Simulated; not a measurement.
## Run report: AlNH3OF (charge +1), single-point calculation

The run: single-point calculation of AlNH3OF, charge +1, multiplicity 2. Method and program: HF/def2-TZVP, UHF.

The geometry was optimised with PBE0/def2-SVP.

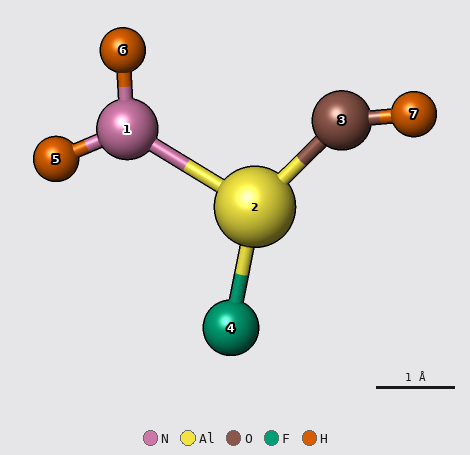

*The structure as given in the input (ball-and-stick view, seen at a tilt; atoms are numbered from 1 in the order of the input). Sticks mark near contacts.*

Bond lengths as drawn: Al–F 1.63 Å, Al–N 1.94 Å, Al–O 1.64 Å, H–N 1.03 Å and H–O 0.96 Å.

### The input
```yaml
basis:
  gaussian:
    orbitals: def2-TZVP
crystal:
  periodic: [false, false, false]
  atoms:
    - symbol: N
      position_ang: [-0.654162, 0.941193, -0.564129]
    - symbol: Al
      position_ang: [-0.067147, -0.740348, 0.211238]
    - symbol: O
      position_ang: [1.484684, -0.466734, 0.676611]
    - symbol: F
      position_ang: [-1.298286, -1.803841, 0.126320]
    - symbol: H
      position_ang: [-1.587959, 1.135335, -0.956917]
    - symbol: H
      position_ang: [-0.046158, 1.771979, -0.632210]
    - symbol: H
      position_ang: [2.230328, -0.905583, 1.093287]
total_charge: 1
magnetization:
  spin_polarized: true
  initial_magnetization: 1
hamiltonian:
  xc: hf
```

Run as:
```bash
dft run in.yaml --threads 1 --pin off --max-ram 3480MiB --events-out events.jsonl --progress --plain --runs-dir runs
```

### Output
```
Functional definition: HF
  name "HF"
  exchange = exact_x
  correlation = 0
1010 factors; their error is unknown
mean field evaluation 1: about -12846.4095 eV, gradient 5.2e1 eV
mean field evaluation 2: about -12851.1018 eV, gradient 3.6e1 eV
mean field evaluation 4: about -12854.8290 eV, gradient 8.2e-1 eV
mean field evaluation 8: about -12854.8358 eV, gradient 9.1e-2 eV
mean field -12854.98665142 eV, -472.4120460167 hartree, gradient 1.1e-5 eV, S^2 0.759915; 0 other end points of the search recorded, 0 dependent functions left out
reference -12854.98665142 eV, -472.4120460167 hartree; 20, 19 occupied and 128, 129 virtual orbitals, 1010 factors
Total energy: -12854.98665142 eV, -472.4120460167 hartree
```

### Key numbers

```tsv
quantity	value
outcome	converged
total energy	−472.412046 hartree
basis functions	148
⟨S²⟩	0.760
SCF solution under orbital rotations	stable
hardware	1 thread of Arm Neoverse V2, 24 GiB of memory available, shared host
wall time	3.3 s
peak memory	0.29 GiB
```
